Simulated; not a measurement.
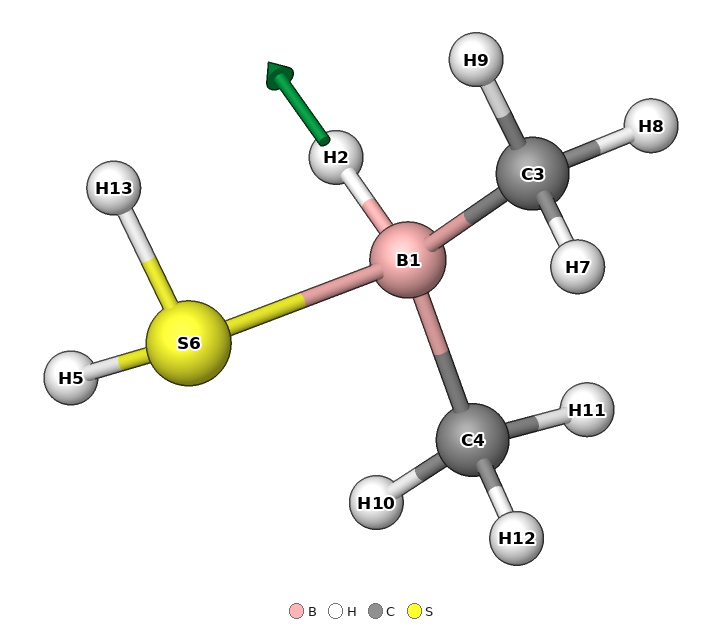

The arrows show one normal mode. Harmonic vibrations computed with RKS PBE0-D4/def2-TZVP at a stationary point of the same level.

Question: Describe the motion.

Answer: Mostly B–H stretching.

Question: At what wavenumber does it lie?

Answer: 2485 cm⁻¹; it is mode 25 of 33 counted from the lowest.

Run time: the PBE0-D4/def2-TZVP vibrational analysis behind this (13 atoms in its input) took 2.1 min of wall time on 4 threads of Arm Neoverse V2. The host was shared with other jobs. The program was a development build.
